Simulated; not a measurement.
# How bonds meet in 63SiO₂–14B₂O₃–11Na₂O–11CaO (mol %) glass

A 63SiO₂–14B₂O₃–11Na₂O–11CaO (mol %) glass at 2.44 g/cm³. 111 atoms were melted at 3000 K with Guillot and Sator's pair potential (2007) with the boron terms of Wang and co-workers (2018) and cooled to 300 K at 1000 K/ps; the structure is a snapshot at 300 K.

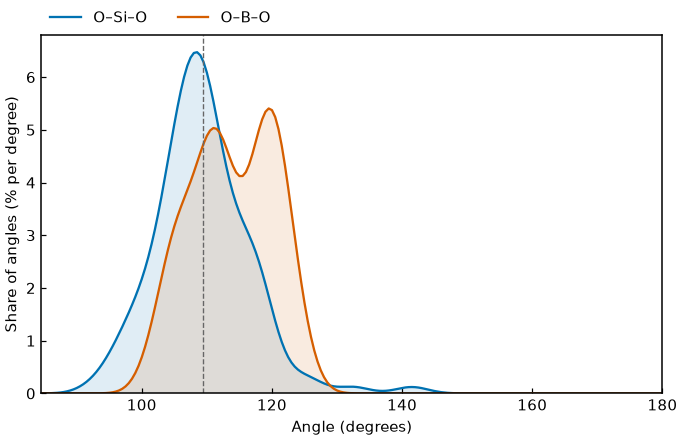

The O–Si–O angles average 109.3° with a standard deviation of 7.1°; every Si atom has four neighbours, and a regular tetrahedron has 109.5° (dashed). The O–B–O angles average 113.9° with a standard deviation of 6.2°; 6 of the 10 B atoms have three neighbours and 4 four, counted to 2.0 Å. The curves are smoothed by 2.5°.

Values given without a source come from calculations.

Cost of the run (SCF, LDA, Na8Ca4Si22B10O67, 111 atoms, k-mesh 1×1×1, cutoff 420 eV): 16 s of wall time on 4 threads of Arm Neoverse V2, shared host.
